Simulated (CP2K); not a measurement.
**GFN0-xTB run of C2H8OSSn (SMILES CS[CH2][SnH2][OH])**

Aim: the energy difference between two shapes of C2H8OSSn at GFN0-xTB, from 2 runs. 

The results are computed with CP2K 2026.2.

3 further runs of the same task are left out: 1 that didn't finish, 2 set aside as unsound or not needed.

## Step 1: The molecule

C2H8OSSn has 13 atoms, charge 0, and is taken as a singlet. SMILES: `CS[CH2][SnH2][OH]`. Geometry: a rough force-field guess. This is one conformer, not always the lowest.

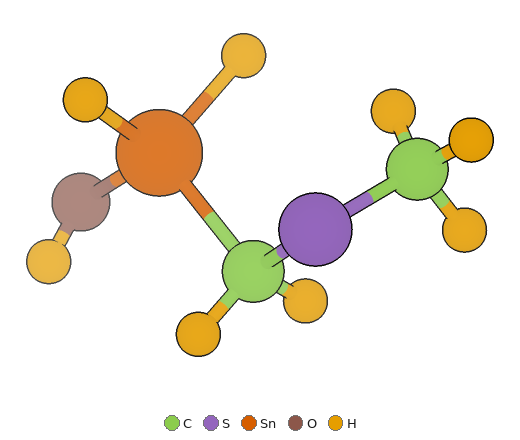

The structure, seen from a chosen angle (carbon green, sulfur purple, tin orange, oxygen brown, hydrogen amber).

## Step 2: Energy and gradient at GFN0-xTB

The input, molecule.pdb:

```
HETATM    1 C    MOL A   1      -1.869   0.545   1.103  1.00  0.00           C
HETATM    2 S    MOL A   1      -0.224   0.930   1.657  1.00  0.00           S
HETATM    3 C    MOL A   1       0.504   0.882  -0.014  1.00  0.00           C
HETATM    4 Sn   MOL A   1       1.006  -1.141  -0.573  1.00  0.00          SN
HETATM    5 O    MOL A   1       1.966  -1.175  -2.278  1.00  0.00           O
HETATM    6 H    MOL A   1      -2.262   1.409   0.406  1.00  0.00           H
HETATM    7 H    MOL A   1      -1.936  -0.387   0.576  1.00  0.00           H
HETATM    8 H    MOL A   1      -2.554   0.575   1.965  1.00  0.00           H
HETATM    9 H    MOL A   1       1.509   1.438   0.078  1.00  0.00           H
HETATM   10 H    MOL A   1      -0.108   1.372  -0.733  1.00  0.00           H
HETATM   11 H    MOL A   1       1.857  -1.928   0.711  1.00  0.00           H
HETATM   12 H    MOL A   1      -0.552  -2.011  -0.784  1.00  0.00           H
HETATM   13 H    MOL A   1       2.685  -0.543  -2.100  1.00  0.00           H
END
```

The input, run.inp:

```
&force_eval
   method QS
   &dft
      charge 0
      multiplicity 1
      ! Quickstep
      &qs
         method XTB
         eps_default 1.0E-10
         &xtb
            gfn_type 0
            check_atomic_charges F
         &end xtb
      &end qs
      &poisson
         periodic NONE
         poisson_solver ANALYTIC
      &end poisson
      &scf
         scf_guess ATOMIC
         eps_scf 1.0E-07
         max_scf 150
         added_mos 2
         &diagonalization
            algorithm STANDARD
         &end diagonalization
         &mixing
            method DIRECT_P_MIXING
            alpha 0.4
         &end mixing
         &smear ON
            method FERMI_DIRAC
            electronic_temperature [K] 300
         &end smear
      &end scf
      &print
         &moments
            periodic F
            reference COM
            max_moment 1
         &end moments
         &mo ON
            energies T
            occupation_numbers T
            ndigits 6
            &each
               qs_scf 0
            &end each
            add_last NUMERIC
         &end mo
         &hirshfeld OFF
         &end hirshfeld
      &end print
   &end dft
   &subsys
      ! vacuum box
      &cell
         abc [angstrom] 17.2 15.4 16.2
         periodic NONE
      &end cell
      &topology
         coord_file_name molecule.pdb
         coord_file_format PDB
         conn_file_format OFF
         &center_coordinates
         &end center_coordinates
      &end topology
   &end subsys
   &print
      &forces ON
      &end forces
   &end print
&end force_eval

&global
   project run
   run_type ENERGY_FORCE
   print_level MEDIUM
&end global
```

Run with:

```sh
$ OMP_NUM_THREADS=1 cp2k.psmp run.inp > run.out
```

The program printed:

```text
CP2K| version string:                                       CP2K version 2026.2
[...]
 GLOBAL| Method name                                                        CP2K
[...]
 GLOBAL| Run type                                                   ENERGY_FORCE
[...]
                             - Atoms:                                         13
[...]
                             - Spherical basis functions:                     46
[...]
 Number of electrons:                                                         32
[...]
  Fermi energy:                                                -0.27626396147535
[...]
 TB_DIPOLE| Moment [Debye]         -0.11354553       0.98700353      -0.18237943
 TB_DIPOLE| Derivative [a.u.]       0.00000000       0.00000000       0.00000000
[...]
 ENERGY| Total FORCE_EVAL ( QS ) energy [hartree]            -17.545108577541246
 FORCES| Atomic forces [hartree/bohr]
 FORCES|   Atom     x               y               z               |f|
 FORCES|      1 -2.99081895E-02  4.43446884E-02 -1.20686883E-02   5.48325125E-02
 FORCES|      2  1.76881100E-03  5.66275592E-03  2.98178925E-03   6.63977139E-03
 FORCES|      3  4.48285181E-02 -3.20490569E-03  1.45910134E-02   4.72521442E-02
 FORCES|      4 -1.79746296E-02 -1.05021302E-02  1.05358513E-03   2.08444738E-02
 FORCES|      5  7.38309637E-03  6.33101741E-03  7.01858668E-03   1.19938506E-02
 FORCES|      6  1.46410289E-02 -2.89295093E-02  1.91920151E-02   3.76777080E-02
 FORCES|      7 -6.87969798E-04 -1.02159394E-02 -4.02761138E-03   1.10027439E-02
 FORCES|      8  5.66509497E-03 -5.10338290E-03 -2.28082822E-03   7.95864281E-03
 FORCES|      9 -2.64318650E-02 -9.68114812E-03 -3.04117014E-03   2.83128386E-02
 FORCES|     10 -1.04339037E-02  1.18615219E-02 -9.06241725E-03   1.82123435E-02
 FORCES|     11 -6.57912466E-03  1.86647033E-03 -7.86267214E-03   1.04206624E-02
 FORCES|     12  2.13082826E-02  4.66422991E-03  2.30770962E-03   2.19345269E-02
 FORCES|     13 -3.57914968E-03 -7.09366812E-03 -8.80131174E-03   1.18572142E-02
[...]
```

Run time: 0.2 s. Hardware: 1 thread of Arm Neoverse V2, shared host.

## Step 3: The distorted shape at the same level

The input, molecule.pdb:

```
HETATM    1 C    MOL A   1      -1.865   0.499   1.128  1.00  0.00           C
HETATM    2 S    MOL A   1      -0.183   0.907   1.610  1.00  0.00           S
HETATM    3 C    MOL A   1       0.442   0.901  -0.056  1.00  0.00           C
HETATM    4 Sn   MOL A   1       1.057  -1.073  -0.548  1.00  0.00          SN
HETATM    5 O    MOL A   1       1.947  -1.086  -2.287  1.00  0.00           O
HETATM    6 H    MOL A   1      -2.242   1.403   0.397  1.00  0.00           H
HETATM    7 H    MOL A   1      -1.924  -0.402   0.605  1.00  0.00           H
HETATM    8 H    MOL A   1      -2.504   0.572   1.932  1.00  0.00           H
HETATM    9 H    MOL A   1       1.485   1.392   0.007  1.00  0.00           H
HETATM   10 H    MOL A   1      -0.172   1.360  -0.732  1.00  0.00           H
HETATM   11 H    MOL A   1       1.806  -1.942   0.695  1.00  0.00           H
HETATM   12 H    MOL A   1      -0.585  -1.984  -0.708  1.00  0.00           H
HETATM   13 H    MOL A   1       2.655  -0.669  -2.159  1.00  0.00           H
END
```

The input, qs.inp:

```
&FORCE_EVAL
  METHOD QUICKSTEP
  &DFT
    CHARGE 0
    MULTIPLICITY 1
    &QS
      METHOD XTB
      EPS_DEFAULT 1.0E-10
      &XTB
        GFN_TYPE 0
        CHECK_ATOMIC_CHARGES F
      &END XTB
    &END QS
    &POISSON
      PERIODIC NONE
      POISSON_SOLVER ANALYTIC
    &END POISSON
    &SCF
      SCF_GUESS ATOMIC
      EPS_SCF 1.0E-07
      MAX_SCF 150
      ADDED_MOS 2
      &DIAGONALIZATION
        ALGORITHM STANDARD
      &END DIAGONALIZATION
      &MIXING
        METHOD DIRECT_P_MIXING
        ALPHA 0.4
      &END MIXING
      &SMEAR ON
        METHOD FERMI_DIRAC
        ELECTRONIC_TEMPERATURE [K] 300
      &END SMEAR
    &END SCF
    &PRINT
      &MOMENTS
        PERIODIC F
        REFERENCE COM
        MAX_MOMENT 1
      &END MOMENTS
      &MO ON
        ENERGIES T
        OCCUPATION_NUMBERS T
        NDIGITS 6
        &EACH
          QS_SCF 0
        &END EACH
        ADD_LAST NUMERIC
      &END MO
      &HIRSHFELD OFF
      &END HIRSHFELD
    &END PRINT
  &END DFT
  &SUBSYS
    &CELL
      ABC [angstrom] 17.2 15.4 16.2
      PERIODIC NONE
    &END CELL
    &TOPOLOGY
      COORD_FILE_NAME molecule.pdb
      COORD_FILE_FORMAT PDB
      CONN_FILE_FORMAT OFF
      &CENTER_COORDINATES
      &END CENTER_COORDINATES
    &END TOPOLOGY
  &END SUBSYS
  &PRINT
    &FORCES ON
    &END FORCES
  &END PRINT
&END FORCE_EVAL
&GLOBAL
  PROJECT qs
  RUN_TYPE ENERGY_FORCE
  PRINT_LEVEL MEDIUM
&END GLOBAL
```

Run with:

```sh
$ OMP_NUM_THREADS=1 cp2k.psmp qs.inp > qs.out
```

The program printed:

```text
CP2K| version string:                                       CP2K version 2026.2
[...]
 GLOBAL| Method name                                                        CP2K
[...]
 GLOBAL| Run type                                                   ENERGY_FORCE
[...]
                             - Atoms:                                         13
[...]
                             - Spherical basis functions:                     46
[...]
 Number of electrons:                                                         32
[...]
  Fermi energy:                                                -0.27462450668344
[...]
 TB_DIPOLE| Moment [Debye]          0.50409333       1.30818265       0.20134306
 TB_DIPOLE| Derivative [a.u.]       0.00000000       0.00000000       0.00000000
[...]
 ENERGY| Total FORCE_EVAL ( QS ) energy [hartree]            -17.507056833611689
 FORCES| Atomic forces [hartree/bohr]
 FORCES|   Atom     x               y               z               |f|
 FORCES|      1  7.22284512E-03  7.33706180E-02 -5.05306143E-02   8.93798638E-02
 FORCES|      2 -1.04964298E-02  6.82030495E-03  1.98888125E-02   2.35001375E-02
 FORCES|      3  7.49758408E-02 -1.84238950E-02  2.82929243E-02   8.22271621E-02
 FORCES|      4 -3.21322080E-02 -2.38149069E-02 -1.02329633E-02   4.12836786E-02
 FORCES|      5 -1.54072761E-01 -9.35747483E-02 -2.30029494E-02   1.81724476E-01
 FORCES|      6  1.58969903E-02 -3.91080024E-02  2.57399190E-02   4.94438427E-02
 FORCES|      7 -2.99199215E-03 -2.92065969E-02 -1.49945012E-02   3.29668376E-02
 FORCES|      8 -2.63147020E-02 -3.31757099E-03  4.09495535E-02   4.87886847E-02
 FORCES|      9 -2.89565182E-02  3.81751374E-05 -2.63689284E-03   2.90763582E-02
 FORCES|     10 -2.92755448E-02  2.84492854E-02 -3.26857598E-02   5.22951073E-02
 FORCES|     11 -4.16443224E-04  3.35132558E-04 -1.15772268E-03   1.27517081E-03
 FORCES|     12  2.75141853E-02  7.44090149E-03  3.22394272E-04   2.85044093E-02
 FORCES|     13  1.59046738E-01  9.09913030E-02  2.00477997E-02   1.84329044E-01
[...]
```

Run time: 0.2 s. Hardware: 1 thread of Arm Neoverse V2, shared host.

## Step 4: Outcome

Level: GFN0-xTB.

```
                                                  quantity          value
                                 first shape: total energy   -17.54511 Eh
    first shape: dipole moment (from atomic charges alone)         1.01 D
                                  first shape: HOMO energy      -10.50 eV
                                  first shape: LUMO energy       -6.64 eV
                                first shape: HOMO–LUMO gap        3.86 eV
                            first shape: dispersion energy  -10.05 kJ/mol
                     first shape: largest force on an atom     2.820 eV/Å
                             distorted shape: total energy   -17.50706 Eh
distorted shape: dipole moment (from atomic charges alone)         1.42 D
                              distorted shape: HOMO energy      -10.40 eV
                              distorted shape: LUMO energy       -6.59 eV
                            distorted shape: HOMO–LUMO gap        3.80 eV
                        distorted shape: dispersion energy  -10.12 kJ/mol
                 distorted shape: largest force on an atom     9.479 eV/Å
                    energy change with the atoms displaced       1.035 eV
```

In words: With the atoms displaced the energy rises by 1.04 eV (100 kJ/mol). The first shape isn't relaxed at this level, so the change isn't measured from a minimum. The largest force (first shape) is 2.82 eV/Å: the shape isn't a stationary point for this species at this level. The dipole (first shape) comes from point charges on the atoms alone, without atomic dipoles, so it is partial. The dipole (distorted shape) comes from point charges on the atoms alone, without atomic dipoles, so it is partial.
